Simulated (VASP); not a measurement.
# Which band structure is which?

SnS and SnSe in single layers of one structure, both from a PBE calculation with spin–orbit coupling by VASP. They differ in one element alone, S and Se, which stand in one column of the periodic table. Each panel has its zero at its own valence-band top.

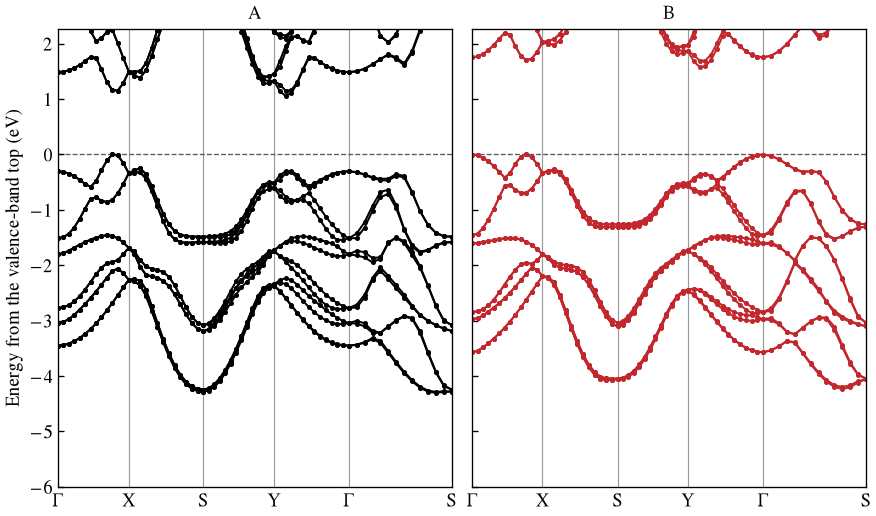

**Which panel shows which compound? The gap falls down the column in these runs.**

A is SnSe and B is SnS.

| compound | a (Å) | gap on the path (eV) | kind | valence top | conduction bottom |
| --- | --- | --- | --- | --- | --- |
| SnS | 4.35 | 1.58 | indirect | between X and Γ (about 23 % of the way from X) | between Y and Γ (about 15 % of the way from Y) |
| SnSe | 4.49 | 1.06 | indirect | between X and Γ (about 23 % of the way from X) | between Y and Γ (about 15 % of the way from Y) |

Both gaps are indirect on this path. Spin–orbit coupling is included.

Measured cost of the runs behind these results (VASP, SCF and bands, PBE+D3(BJ), spin-orbit, 4 atoms, cutoff 350 eV), on shared hosts:

| formula | k-mesh | hardware | wall time |
| --- | --- | --- | --- |
| SnS | 7×8×1 | 4 MPI ranks of AMD EPYC 9R45 (Zen 5) | 1.9 min |
| SnSe | 7×7×1 | 4 MPI ranks of AMD EPYC 9R14 (Zen 4) | 3.1 min |
